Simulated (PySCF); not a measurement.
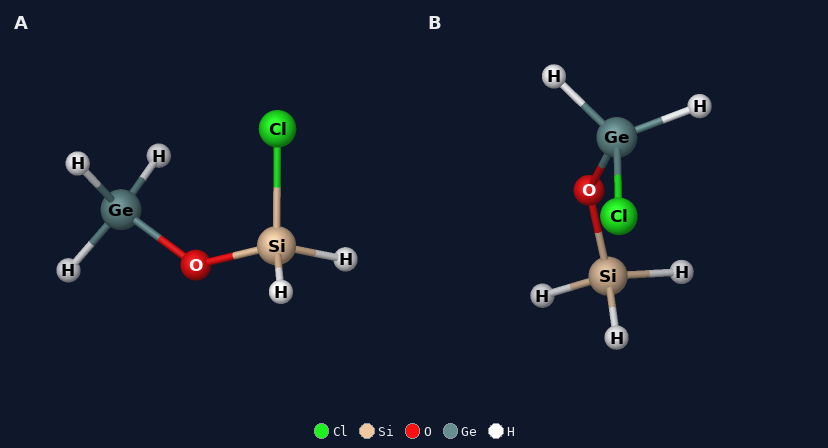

2 stationary structures of one formula. Geometries: PBE0-D3(BJ)/def2-SVP. Electronic energies: PBE0-D3(BJ)/def2-SVP (PySCF 2.14.0), without zero-point energy. No frequency run is at hand to confirm each as a minimum. Each is one conformer, not always the lowest.

How are they related?

They are constitutional isomers of ClGeH5OSi: A `Cl[SiH2][O][GeH3]`, B `[SiH3][O][GeH2][Cl]`.

Which is lowest in energy, and by how much?

A is lowest; B lies 27.0 kJ/mol above it.

Run times: of two timed runs behind this (PBE0-D3(BJ)/def2-SVP geometry optimisation; inputs of 9 atoms), the shorter took 50 s of wall time and the longer 60 s, on one thread of Arm Neoverse V1. The hosts were shared with other jobs.
